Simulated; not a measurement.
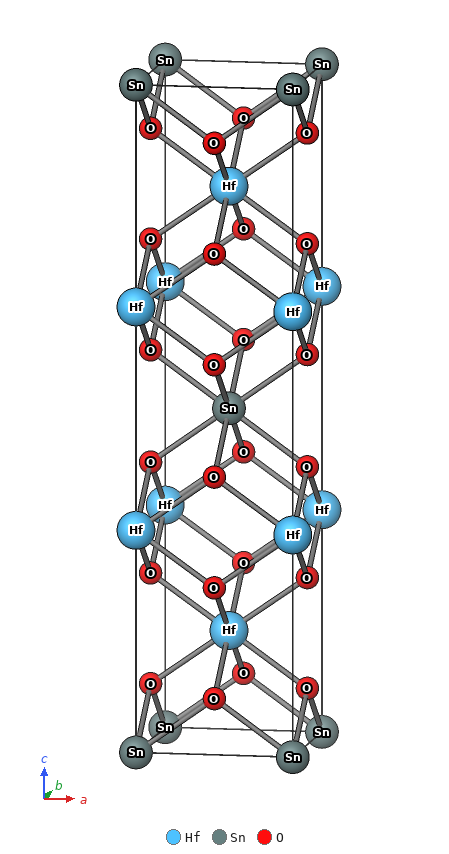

The figure gives a ball-and-stick picture of the atoms, viewed slightly off an axis. The edges of the conventional unit cell are marked. Cell: a = 3.62 Å, b = 3.62 Å, c = 15.34 Å, α = 90.00°, β = 90.00°, γ = 90.00°.

Starting structure: a structure type filled with these elements by a generator (whether the compound takes this form wasn't checked). Earlier steps of the study may have refined or changed the cell and positions. It was run through an electronic-structure code as a DFT input.

Explain the picture.

Answer. Chemical formula Hf2SnO6. The atoms follow space group I4/mmm (No. 139); the Bravais lattice is body-centred tetragonal. In the cell are 4 Hf, 2 Sn, 12 O, which makes 2 formula units. Hf is linked to eight O in a cubic arrangement at about 2.2 Å. About every Sn there are eight O in a cubic arrangement at about 2.2 Å. O takes two kinds of site: 4d with four Hf in a tetrahedral arrangement at about 2.2 Å; 8g with two Hf and two Sn in a tetrahedral arrangement (about 2.2 Å to Hf, 2.2 Å to Sn). Not all metal-metal contacts are counted. The bonds build a three-dimensional framework.

Setup: unnamed code, DFT PBE, scalar-relativistic, plane waves, PAW; wavefunction cutoff 420 eV, k-points about 0.25 Å⁻¹ apart, Gaussian smearing of 0.02 eV, no spin polarisation.

What is the band gap, if any?

Answer. A semiconductor at this level, with a gap of 1.40 eV, indirect.

How charged are the atoms, by the Bader scheme?

Answer. Hf +2.68 e; Sn +2.44 e; O -1.34 to -1.28 e.

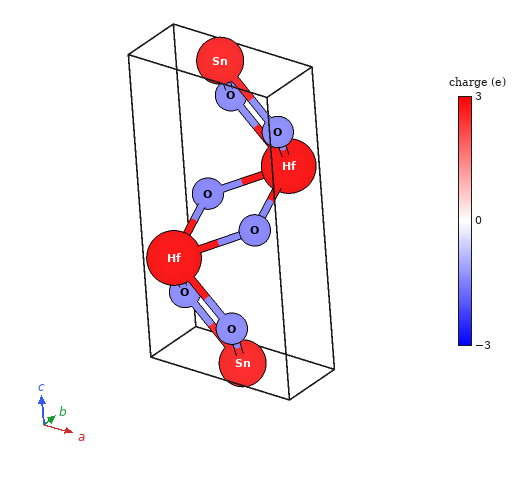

The atoms coloured by those charges. The run's cell of 9 atoms is drawn in a reduced setting, so axes and origin can differ from the first picture.

Can this geometry be taken as optimised?

Answer. Yes. All forces vanish to within 0.01 eV/Å. The pressure is 0.0 GPa, close to zero.

Run time: the PBE single point behind this (9 atoms in its input) took 4 min (wall time) on one thread of Arm Neoverse V2, with a peak memory of 1.3 GiB. Launch command: `dft run input.yaml --threads 1 --pin off --max-ram 2560MiB --backend cpu --events-out ev --progress --plain --runs-dir out`. The host was shared, and the program was a development build.
